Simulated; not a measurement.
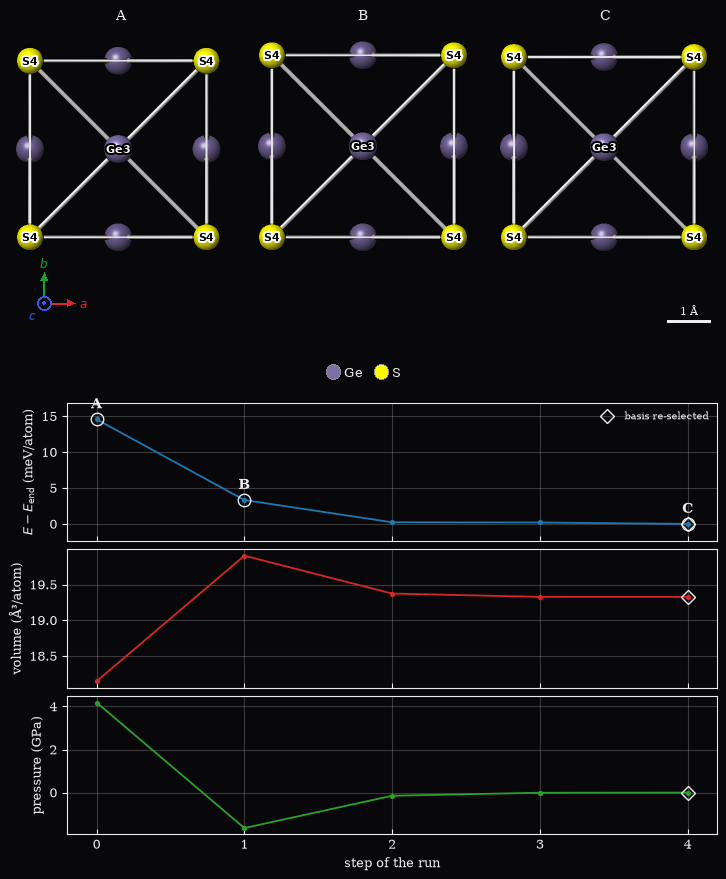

Frames of a relaxation of a crystal of Ge3S (built on the Cu3Au (L1_2)_221 type), marked on the history of the run. The picture is a ball-and-stick view of the cell of the calculation, seen along the c axis.

Case: Cu3Au (L1_2) type (Pm-3m, No. 221).

Computed with DFT PBE, scalar-relativistic, plane waves, PAW.

The input:
```yaml
crystal:
  lattice:
    - [4.1714356929, 0.0, 0.0]
    - [0.0, 4.1714356929, 0.0]
    - [0.0, 0.0, 4.1714356929]
  atoms:
    - { symbol: Ge, position: [0.0, 0.5, 0.5] }
    - { symbol: Ge, position: [0.5, 0.0, 0.5] }
    - { symbol: Ge, position: [0.5, 0.5, 0.0] }
    - { symbol: S, position: [0.0, 0.0, 0.0] }
basis:
  ecutwfc: 420
kpoints:
  mp_grid: { grid: [12, 12, 12] }
hamiltonian:
  xc: pbe
scf:
  occupations: { method: gaussian, width: 0.1 }
output:
  forces: true
  stress: true
  eigenvalues: true
relax:
  adjacent_minimum: "off"
  f_tol: 0.01
  max_steps: 80
  cell: { stress_tol: 0.05 }
```

Run as
```bash
dft run input.yaml --threads 1 --pin off --max-ram 2560MiB --backend cpu --events-out ev --progress --plain --runs-dir out
```

What happens along the run?

Answer. The energy falls by 14.6 meV per atom in 3 accepted moves (4 points after the start). All forces vanish by symmetry, so only the cell relaxes. Pressure: 4.18 GPa at the start and 0.00 GPa at the end. The SCF was repeated once at an unchanged geometry on a basis and grid sized afresh for the cell, which shifted the energy by 0.2 meV per atom at most. The atoms keep their places relative to the cell (all moves are under 0.005 Å). The volume changes by +6.5 %, with a = b = c 4.171 → 4.260 Å (+2.1 %). Near-neighbour distances that change, for instance: Ge1–S4 2.950 → 3.012 Å. The space group stays Pm-3m (No. 221). Cost: 49 s on 1 thread of Arm Neoverse V1 (shared host), peak memory 0.43 GiB. From step 0 to 1: volume +9.7 %, energy −11.2 meV per atom. From step 1 to 4: volume −2.9 %, energy −3.3 meV per atom.

```
step  E − E(0), meV/atom  pressure, GPa  volume, Å³/atom                      note
   0                0.00           4.18           18.147                          
   1              -11.24          -1.65           19.904                          
   2              -14.34          -0.15           19.374                          
   3              -14.36          -0.01           19.328                          
   4              -14.57           0.00           19.328  same geometry, new basis
```
